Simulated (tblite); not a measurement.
## C6H12Si: geometry relaxation (part 1 of 2)

- system: C6H12Si, SMILES CC1=CC[Si]1(C)C
- method: GFN2-xTB geometry optimisation, gas phase (tblite 0.8.0)

It belongs to a series of runs on one base structure; here: ring closed by a new C-C bond.

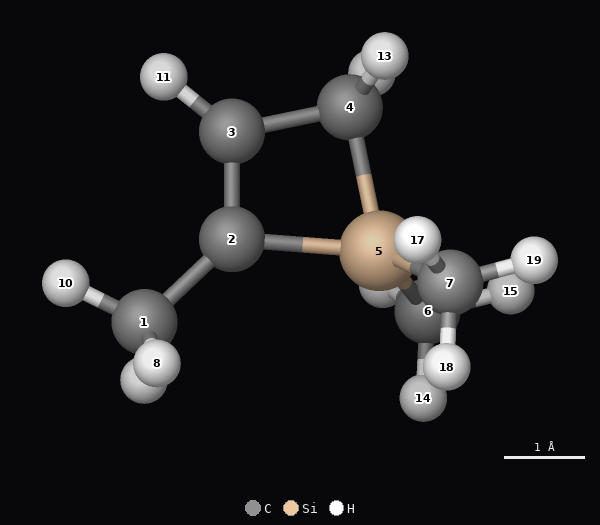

Fig. 1: The input geometry (ball-and-stick view, seen at a tilt; atoms are numbered from 1 in the order of the input). Bond lengths as drawn: C–C 1.37 to 1.54 Å, C–H 1.08 to 1.11 Å and C–Si 1.82 to 1.87 Å.

### Key numbers

```tsv
quantity	value
outcome	converged
total energy	−561.0788 eV
hardware	1 CPU thread, shared host
peak memory	0.18 GiB
```

### Input
```
{"job": {"kind": "relax", "xc": "GFN2-xTB", "basis": "xTB"}, "charge": 0, "multiplicity": 1}
C     -1.937400     0.107200    -1.591000
C     -1.177500    -0.097100    -0.268700
C     -1.554800    -0.459200     0.992600
C     -0.225900    -0.445400     1.746200
Si     0.633600     0.045800     0.175400
C      1.300400     1.740700     0.228800
C      1.723800    -1.256000    -0.492300
H     -1.570900    -0.572300    -2.353100
H     -1.810600     1.133000    -1.945200
H     -3.019600    -0.074100    -1.443600
H     -2.567800    -0.688000     1.368000
H     -0.150300     0.280700     2.562500
H      0.086000    -1.421900     2.161300
H      1.548000     2.116000    -0.771600
H      2.222400     1.795900     0.824400
H      0.594600     2.446300     0.692900
H      1.251400    -2.242300    -0.441600
H      1.986700    -1.079000    -1.534300
H      2.658200    -1.320800     0.081900
```

The first line tells a small driver script what to run in tblite; the rest is the geometry in Å.

Command:
```bash
OMP_NUM_THREADS=1 python <driver script> task.json out
```

### Log
```
step      E/eV     max force
  0    -560.67192    2.351
  1    -560.85834    0.705
  2    -560.90220    0.428
  3    -560.93231    0.427
  4    -560.95880    0.396
  5    -560.99179    0.412
  6    -561.01630    0.283
  7    -561.02997    0.206
  8    -561.03649    0.208
  9    -561.04083    0.198
 10    -561.04537    0.143
 11    -561.04898    0.128
 12    -561.05136    0.129
 13    -561.05354    0.128
 14    -561.05646    0.140
 15    -561.05991    0.146
 16    -561.06296    0.152
 17    -561.06515    0.135
 18    -561.06672    0.083
 19    -561.06812    0.073
 20    -561.06926    0.064
 21    -561.06997    0.073
 22    -561.07044    0.057
 23    -561.07084    0.057
 24    -561.07120    0.063
 25    -561.07157    0.051
 26    -561.07205    0.086
 27    -561.07286    0.120
 28    -561.07418    0.138
 29    -561.07582    0.118
 30    -561.07710    0.087
 31    -561.07775    0.049
 32    -561.07804    0.046
 33    -561.07826    0.042
 34    -561.07848    0.035
 35    -561.07863    0.026
 36    -561.07871    0.015
 37    -561.07875    0.013
 38    -561.07878    0.011
 39    -561.07879    0.008
```

### Trajectory as extended XYZ (Å, eV, eV/Å), 25 of the 40 frames kept, from step=0 to step=39
```
19
Properties=species:S:1:pos:R:3:forces:R:3 step=0 energy=-560.67192
C    -1.9374    0.1072   -1.5910   -0.4150  -0.1440   1.3920
C    -1.1775   -0.0971   -0.2687   -1.3370  -0.2090  -0.1960
C    -1.5548   -0.4592    0.9926    0.2350   0.3920  -1.1630
C    -0.2259   -0.4454    1.7462   -0.6860  -0.7130   1.3650
Si    0.6336    0.0458    0.1754   -0.7630  -0.0460  -0.3700
C     1.3004    1.7407    0.2288    1.0000   2.1250   0.0990
C     1.7238   -1.2560   -0.4923    1.3810  -1.4490  -0.5990
H    -1.5709   -0.5723   -2.3531    0.1020  -0.0370   0.0520
H    -1.8106    1.1330   -1.9452    0.0820  -0.1710   0.1200
H    -3.0196   -0.0741   -1.4436    0.5100   0.0630  -0.0880
H    -2.5678   -0.6880    1.3680    0.8360   0.1360  -0.1350
H    -0.1503    0.2807    2.5625   -0.3510  -0.1900  -0.0410
H     0.0860   -1.4219    2.1613   -0.4400   0.3530  -0.0740
H     1.5480    2.1160   -0.7716   -0.0890  -0.0230   0.3200
H     2.2224    1.7959    0.8244   -0.2400  -0.0030  -0.2210
H     0.5946    2.4463    0.6929    0.2450  -0.2800  -0.2800
H     1.2514   -2.2423   -0.4416    0.1020   0.2430  -0.0200
H     1.9867   -1.0790   -1.5343    0.0530  -0.0380   0.1040
H     2.6582   -1.3208    0.0819   -0.2260  -0.0080  -0.2660
19
Properties=species:S:1:pos:R:3:forces:R:3 step=2 energy=-560.90220
C    -1.9457    0.1029   -1.5610   -0.1310  -0.0230  -0.0850
C    -1.2070   -0.1002   -0.2803    0.0370  -0.0860   0.3180
C    -1.5538   -0.4528    0.9748    0.1380   0.1030  -0.2700
C    -0.2478   -0.4595    1.7706   -0.2940   0.0570  -0.2000
Si    0.6196    0.0471    0.1646   -0.0020   0.0560  -0.1400
C     1.3215    1.7844    0.2303    0.0520  -0.0160  -0.0440
C     1.7527   -1.2862   -0.5060    0.0170   0.0210  -0.0750
H    -1.5698   -0.5699   -2.3456   -0.0290   0.1140   0.3250
H    -1.8084    1.1250   -1.9389    0.0360  -0.2080   0.2210
H    -3.0105   -0.0732   -1.4450   -0.1520  -0.0380   0.0380
H    -2.5415   -0.6835    1.3629    0.2120   0.0260  -0.0030
H    -0.1631    0.2766    2.5650   -0.3950  -0.0710   0.1480
H     0.0721   -1.4183    2.1628   -0.3620  -0.1610   0.1560
H     1.5477    2.1199   -0.7677    0.1080   0.2940  -0.1460
H     2.2221    1.7979    0.8215    0.2560   0.1430   0.0790
H     0.5989    2.4440    0.6868   -0.0260   0.2260  -0.0210
H     1.2536   -2.2411   -0.4427    0.0410  -0.2150  -0.0570
H     1.9910   -1.0810   -1.5363    0.2120  -0.1040  -0.2290
H     2.6585   -1.3227    0.0767    0.2820  -0.1180  -0.0170
19
Properties=species:S:1:pos:R:3:forces:R:3 step=3 energy=-560.93231
C    -1.9503    0.1010   -1.5553   -0.1050  -0.0160  -0.0810
C    -1.2137   -0.1023   -0.2788    0.3440   0.0780  -0.1210
C    -1.5518   -0.4496    0.9670   -0.0400  -0.0610   0.2390
C    -0.2616   -0.4615    1.7709    0.0930   0.1060  -0.2150
Si    0.6168    0.0492    0.1581    0.1730   0.0150  -0.0170
C     1.3276    1.7942    0.2295   -0.0430  -0.2250  -0.0610
C     1.7600   -1.2929   -0.5113   -0.1170   0.1810   0.0090
H    -1.5704   -0.5659   -2.3349    0.0100  -0.0190   0.1880
H    -1.8069    1.1173   -1.9316    0.0260  -0.0390   0.1700
H    -3.0120   -0.0739   -1.4444   -0.2730  -0.0550   0.0560
H    -2.5280   -0.6813    1.3609   -0.0850  -0.0270   0.0610
H    -0.1762    0.2740    2.5697   -0.4070  -0.1110   0.0660
H     0.0597   -1.4220    2.1675   -0.3980  -0.0750   0.0890
H     1.5504    2.1284   -0.7707    0.1220   0.2870  -0.0990
H     2.2288    1.8020    0.8230    0.1860   0.1540   0.0330
H     0.5991    2.4492    0.6849    0.0190   0.2210  -0.0180
H     1.2550   -2.2466   -0.4444    0.0940  -0.1590  -0.0740
H     1.9975   -1.0840   -1.5428    0.2000  -0.1380  -0.1610
H     2.6661   -1.3261    0.0752    0.2010  -0.1180  -0.0650
19
Properties=species:S:1:pos:R:3:forces:R:3 step=5 energy=-560.99179
C    -1.9663    0.0959   -1.5437   -0.0340  -0.0010   0.0390
C    -1.2092   -0.1020   -0.2830    0.1800   0.0430   0.0230
C    -1.5490   -0.4460    0.9617   -0.0390  -0.0440   0.0620
C    -0.2771   -0.4612    1.7647    0.3970   0.0350   0.0240
Si    0.6230    0.0535    0.1465    0.2680  -0.0440   0.1830
C     1.3394    1.8058    0.2246    0.0020  -0.0310  -0.0540
C     1.7713   -1.2990   -0.5220    0.0140   0.0570  -0.0070
H    -1.5702   -0.5632   -2.3072    0.0120  -0.2370  -0.1290
H    -1.8030    1.1043   -1.9086   -0.0640   0.2320   0.0100
H    -3.0307   -0.0786   -1.4394   -0.1490  -0.0380   0.0930
H    -2.5124   -0.6798    1.3623   -0.3940  -0.0720   0.0970
H    -0.2270    0.2615    2.5812   -0.2610  -0.0760  -0.0410
H     0.0099   -1.4305    2.1798   -0.2860   0.0470  -0.0430
H     1.5627    2.1610   -0.7784    0.0800   0.1090   0.1570
H     2.2487    1.8194    0.8248   -0.1220   0.1220  -0.1550
H     0.6043    2.4700    0.6782    0.2090   0.0010  -0.0840
H     1.2659   -2.2627   -0.4527    0.2000   0.1220  -0.0900
H     2.0214   -1.0993   -1.5616    0.0810  -0.1570   0.1110
H     2.6885   -1.3398    0.0653   -0.0960  -0.0680  -0.1950
19
Properties=species:S:1:pos:R:3:forces:R:3 step=6 energy=-561.01630
C    -1.9750    0.0933   -1.5375    0.0520   0.0090   0.0350
C    -1.2026   -0.1010   -0.2837   -0.0150   0.0000   0.0950
C    -1.5484   -0.4451    0.9602   -0.0250  -0.0280  -0.0170
C    -0.2762   -0.4600    1.7614    0.1960  -0.0280   0.1340
Si    0.6327    0.0548    0.1449    0.1770  -0.0460   0.2000
C     1.3452    1.8103    0.2208    0.0480   0.0970  -0.0420
C     1.7770   -1.3004   -0.5275    0.1000  -0.0350  -0.0340
H    -1.5700   -0.5672   -2.2958   -0.0530  -0.2140  -0.1690
H    -1.8027    1.1029   -1.8966   -0.1270   0.2090  -0.0380
H    -3.0438   -0.0819   -1.4346    0.0290  -0.0130   0.1050
H    -2.5134   -0.6807    1.3651   -0.2800  -0.0370   0.0230
H    -0.2589    0.2535    2.5863   -0.1260  -0.0140  -0.0480
H    -0.0220   -1.4342    2.1852   -0.1450   0.0400  -0.0690
H     1.5709    2.1803   -0.7788    0.0600   0.0150   0.1860
H     2.2562    1.8312    0.8222   -0.1770   0.0900  -0.1800
H     0.6118    2.4808    0.6729    0.2170  -0.0770  -0.0790
H     1.2760   -2.2682   -0.4591    0.1770   0.1790  -0.0780
H     2.0356   -1.1108   -1.5687    0.0240  -0.1130   0.1520
H     2.6979   -1.3483    0.0559   -0.1340  -0.0350  -0.1770
19
Properties=species:S:1:pos:R:3:forces:R:3 step=8 energy=-561.03649
C    -1.9783    0.0919   -1.5337    0.0920   0.0100  -0.0090
C    -1.1973   -0.1001   -0.2805   -0.0470  -0.0070   0.0350
C    -1.5497   -0.4463    0.9607   -0.0490  -0.0210   0.0020
C    -0.2723   -0.4599    1.7629   -0.1770  -0.0460   0.0920
Si    0.6464    0.0541    0.1520   -0.0390  -0.0190   0.0970
C     1.3509    1.8154    0.2158    0.0260   0.0200  -0.0200
C     1.7843   -1.3011   -0.5328    0.0510   0.0060  -0.0070
H    -1.5739   -0.5778   -2.2925   -0.1250  -0.0420  -0.0640
H    -1.8090    1.1087   -1.8884   -0.1430   0.0250  -0.0400
H    -3.0509   -0.0849   -1.4256    0.1820   0.0080   0.1000
H    -2.5234   -0.6822    1.3667   -0.0090   0.0230  -0.0790
H    -0.2888    0.2476    2.5892    0.0090   0.0570   0.0200
H    -0.0522   -1.4372    2.1873    0.0190  -0.0540  -0.0110
H     1.5806    2.1965   -0.7735    0.0570  -0.0160  -0.0050
H     2.2569    1.8448    0.8136    0.0040   0.0530  -0.0470
H     0.6255    2.4872    0.6663    0.0510  -0.0140   0.0030
H     1.2906   -2.2667   -0.4675    0.0380   0.0330  -0.0360
H     2.0482   -1.1241   -1.5698    0.0110  -0.0020  -0.0070
H     2.7024   -1.3568    0.0423    0.0490  -0.0140  -0.0240
19
Properties=species:S:1:pos:R:3:forces:R:3 step=10 energy=-561.04537
C    -1.9726    0.0923   -1.5335    0.0260   0.0030  -0.0220
C    -1.1966   -0.0998   -0.2771    0.0790   0.0080  -0.0320
C    -1.5544   -0.4486    0.9616   -0.0480   0.0090  -0.0250
C    -0.2811   -0.4627    1.7700   -0.1340  -0.0080  -0.0030
Si    0.6497    0.0521    0.1628   -0.0660  -0.0030   0.0030
C     1.3543    1.8171    0.2123    0.0000  -0.0730   0.0020
C     1.7899   -1.2996   -0.5346   -0.0150   0.0580   0.0290
H    -1.5846   -0.5856   -2.2971   -0.0770   0.0640   0.0120
H    -1.8221    1.1137   -1.8891   -0.0570  -0.0680  -0.0310
H    -3.0410   -0.0857   -1.4142    0.0550  -0.0160   0.0980
H    -2.5308   -0.6815    1.3620   -0.0110   0.0140  -0.0680
H    -0.2991    0.2495    2.5915    0.0100   0.0220   0.0560
H    -0.0619   -1.4420    2.1871    0.0250  -0.0580   0.0500
H     1.5885    2.2009   -0.7718    0.0290  -0.0270  -0.1150
H     2.2573    1.8538    0.8068    0.1330   0.0170   0.0510
H     0.6346    2.4886    0.6642   -0.0570   0.0530   0.0330
H     1.2991   -2.2634   -0.4733   -0.0350  -0.0670  -0.0040
H     2.0535   -1.1289   -1.5703    0.0090   0.0740  -0.0810
H     2.7074   -1.3609    0.0352    0.1340   0.0000   0.0480
19
Properties=species:S:1:pos:R:3:forces:R:3 step=11 energy=-561.04898
C    -1.9694    0.0925   -1.5332   -0.0220  -0.0020  -0.0080
C    -1.1950   -0.0996   -0.2762    0.0980   0.0100  -0.0490
C    -1.5578   -0.4493    0.9608   -0.0280   0.0230  -0.0410
C    -0.2890   -0.4647    1.7741   -0.0380   0.0050  -0.0250
Si    0.6497    0.0511    0.1680   -0.0160   0.0010  -0.0160
C     1.3566    1.8174    0.2107    0.0130  -0.0500   0.0180
C     1.7931   -1.2983   -0.5352   -0.0080   0.0340   0.0280
H    -1.5916   -0.5879   -2.2990   -0.0310   0.0760   0.0140
H    -1.8300    1.1145   -1.8899   -0.0070  -0.0670  -0.0340
H    -3.0348   -0.0865   -1.4061   -0.0310  -0.0320   0.1000
H    -2.5344   -0.6809    1.3579   -0.0510   0.0040  -0.0590
H    -0.3045    0.2508    2.5940   -0.0030  -0.0210   0.0450
H    -0.0667   -1.4456    2.1883    0.0030  -0.0170   0.0580
H     1.5932    2.2026   -0.7735   -0.0010  -0.0570  -0.0920
H     2.2606    1.8588    0.8044    0.1180  -0.0060   0.0490
H     0.6380    2.4904    0.6636   -0.0520   0.0410   0.0150
H     1.3027   -2.2632   -0.4764   -0.0310  -0.0510   0.0070
H     2.0564   -1.1297   -1.5724   -0.0080   0.0950  -0.0450
H     2.7130   -1.3631    0.0325    0.0970   0.0130   0.0370
19
Properties=species:S:1:pos:R:3:forces:R:3 step=13 energy=-561.05354
C    -1.9678    0.0923   -1.5318   -0.0710  -0.0100   0.0280
C    -1.1895   -0.0991   -0.2779    0.0170   0.0010  -0.0260
C    -1.5627   -0.4486    0.9570    0.0200   0.0210  -0.0340
C    -0.2997   -0.4671    1.7783    0.0730   0.0080  -0.0210
Si    0.6501    0.0500    0.1736    0.0780   0.0020   0.0100
C     1.3613    1.8176    0.2099    0.0420   0.0270   0.0290
C     1.7982   -1.2966   -0.5352    0.0310  -0.0240   0.0070
H    -1.6013   -0.5872   -2.3007    0.0170   0.0290  -0.0230
H    -1.8394    1.1123   -1.8926    0.0260  -0.0090  -0.0360
H    -3.0297   -0.0895   -1.3906   -0.0860  -0.0370   0.0870
H    -2.5413   -0.6797    1.3494   -0.0540   0.0080  -0.0730
H    -0.3126    0.2501    2.5992   -0.0230  -0.0670   0.0020
H    -0.0741   -1.4499    2.1927   -0.0370   0.0530   0.0310
H     1.5984    2.2012   -0.7789   -0.0390  -0.1030   0.0180
H     2.2698    1.8645    0.8031    0.0100  -0.0250  -0.0110
H     0.6408    2.4942    0.6627    0.0280  -0.0230  -0.0360
H     1.3065   -2.2645   -0.4800    0.0210   0.0340   0.0090
H     2.0596   -1.1257   -1.5760   -0.0360   0.0880   0.0610
H     2.7237   -1.3650    0.0301   -0.0180   0.0260  -0.0200
19
Properties=species:S:1:pos:R:3:forces:R:3 step=15 energy=-561.05991
C    -1.9717    0.0912   -1.5286   -0.0570  -0.0120   0.0300
C    -1.1794   -0.0981   -0.2826   -0.0820  -0.0010   0.0190
C    -1.5678   -0.4460    0.9491    0.0770  -0.0050   0.0040
C    -0.3094   -0.4694    1.7813    0.0680   0.0020  -0.0020
Si    0.6570    0.0487    0.1825    0.0620  -0.0020   0.0490
C     1.3711    1.8179    0.2115    0.0310   0.0210   0.0140
C     1.8069   -1.2949   -0.5336    0.0280  -0.0160   0.0020
H    -1.6141   -0.5826   -2.3050    0.0080  -0.0430  -0.0240
H    -1.8507    1.1076   -1.9000   -0.0020   0.0370   0.0090
H    -3.0300   -0.0971   -1.3604   -0.0390  -0.0110   0.0200
H    -2.5550   -0.6768    1.3295    0.0640   0.0370  -0.1000
H    -0.3247    0.2436    2.6069   -0.0340  -0.0470  -0.0400
H    -0.0863   -1.4516    2.2021   -0.0560   0.0630  -0.0250
H     1.6020    2.1886   -0.7861   -0.0390  -0.1010   0.0980
H     2.2847    1.8699    0.8012   -0.0810  -0.0180  -0.0590
H     0.6465    2.4975    0.6587    0.1040  -0.0610  -0.0580
H     1.3129   -2.2640   -0.4838    0.0710   0.0850   0.0030
H     2.0602   -1.1105   -1.5759   -0.0370   0.0510   0.1130
H     2.7380   -1.3649    0.0259   -0.0870   0.0210  -0.0540
19
Properties=species:S:1:pos:R:3:forces:R:3 step=16 energy=-561.06296
C    -1.9750    0.0905   -1.5269   -0.0260  -0.0090   0.0140
C    -1.1751   -0.0974   -0.2849   -0.0700   0.0090   0.0170
C    -1.5687   -0.4448    0.9454    0.0820  -0.0140   0.0110
C    -0.3122   -0.4702    1.7821    0.0270   0.0010   0.0050
Si    0.6619    0.0479    0.1882   -0.0020  -0.0050   0.0420
C     1.3763    1.8173    0.2129    0.0060  -0.0290   0.0030
C     1.8111   -1.2935   -0.5322   -0.0010   0.0210   0.0130
H    -1.6204   -0.5808   -2.3081   -0.0170  -0.0570   0.0080
H    -1.8564    1.1059   -1.9041   -0.0280   0.0290   0.0440
H    -3.0313   -0.1013   -1.3442   -0.0010   0.0070  -0.0250
H    -2.5611   -0.6745    1.3166    0.1170   0.0430  -0.0870
H    -0.3307    0.2391    2.6100   -0.0340  -0.0080  -0.0380
H    -0.0928   -1.4509    2.2064   -0.0480   0.0260  -0.0410
H     1.6026    2.1789   -0.7880   -0.0190  -0.0740   0.0750
H     2.2908    1.8717    0.7992   -0.0660  -0.0100  -0.0460
H     0.6512    2.4978    0.6556    0.0950  -0.0410  -0.0390
H     1.3174   -2.2619   -0.4854    0.0670   0.0610   0.0000
H     2.0590   -1.1006   -1.5732   -0.0230   0.0370   0.0800
H     2.7435   -1.3640    0.0230   -0.0610   0.0140  -0.0350
19
Properties=species:S:1:pos:R:3:forces:R:3 step=18 energy=-561.06672
C    -1.9792    0.0894   -1.5254    0.0180  -0.0010  -0.0100
C    -1.1724   -0.0959   -0.2869    0.0330   0.0230  -0.0220
C    -1.5655   -0.4442    0.9420    0.0350  -0.0030  -0.0150
C    -0.3132   -0.4707    1.7827   -0.0250   0.0020   0.0080
Si    0.6659    0.0468    0.1959   -0.0690  -0.0070  -0.0050
C     1.3810    1.8131    0.2146   -0.0220  -0.0800  -0.0050
C     1.8141   -1.2896   -0.5292   -0.0350   0.0590   0.0270
H    -1.6280   -0.5815   -2.3106   -0.0420  -0.0390   0.0540
H    -1.8638    1.1052   -1.9061   -0.0460  -0.0040   0.0680
H    -3.0330   -0.1053   -1.3293    0.0120   0.0180  -0.0610
H    -2.5621   -0.6701    1.2993    0.0800   0.0170  -0.0130
H    -0.3375    0.2349    2.6113   -0.0250   0.0500  -0.0010
H    -0.1007   -1.4495    2.2087   -0.0150  -0.0510  -0.0270
H     1.6021    2.1641   -0.7874    0.0170  -0.0290  -0.0310
H     2.2948    1.8725    0.7957    0.0230  -0.0140   0.0100
H     0.6599    2.4964    0.6512    0.0160   0.0200   0.0140
H     1.3247   -2.2573   -0.4867    0.0190  -0.0160  -0.0010
H     2.0562   -1.0873   -1.5668    0.0010   0.0390  -0.0140
H     2.7467   -1.3618    0.0194    0.0260   0.0160   0.0240
19
Properties=species:S:1:pos:R:3:forces:R:3 step=20 energy=-561.06926
C    -1.9813    0.0885   -1.5240    0.0060   0.0030  -0.0070
C    -1.1688   -0.0934   -0.2898    0.0530   0.0060  -0.0260
C    -1.5609   -0.4438    0.9379   -0.0210   0.0140  -0.0250
C    -0.3157   -0.4713    1.7847   -0.0110  -0.0010   0.0050
Si    0.6649    0.0454    0.2015   -0.0050  -0.0010  -0.0200
C     1.3839    1.8064    0.2153    0.0020  -0.0040  -0.0050
C     1.8153   -1.2839   -0.5258    0.0040   0.0100   0.0020
H    -1.6366   -0.5855   -2.3088   -0.0210  -0.0200   0.0330
H    -1.8728    1.1051   -1.9025   -0.0250   0.0020   0.0310
H    -3.0334   -0.1069   -1.3224   -0.0120   0.0080  -0.0420
H    -2.5578   -0.6659    1.2861   -0.0290  -0.0200   0.0520
H    -0.3454    0.2351    2.6121   -0.0140   0.0380   0.0090
H    -0.1088   -1.4519    2.2084    0.0010  -0.0460  -0.0070
H     1.6034    2.1517   -0.7885    0.0230  -0.0230  -0.0550
H     2.2987    1.8723    0.7932    0.0420  -0.0410   0.0210
H     0.6684    2.4966    0.6485   -0.0190   0.0260   0.0250
H     1.3322   -2.2544   -0.4881   -0.0040  -0.0250  -0.0030
H     2.0546   -1.0754   -1.5627    0.0020   0.0380  -0.0270
H     2.7504   -1.3592    0.0176    0.0290   0.0370   0.0400
```

Time and hardware: the GFN2-xTB geometry optimisation behind this (19 atoms in its input) took 0.47 s of wall time on one thread of Arm Neoverse N1. The machine was shared with other jobs.
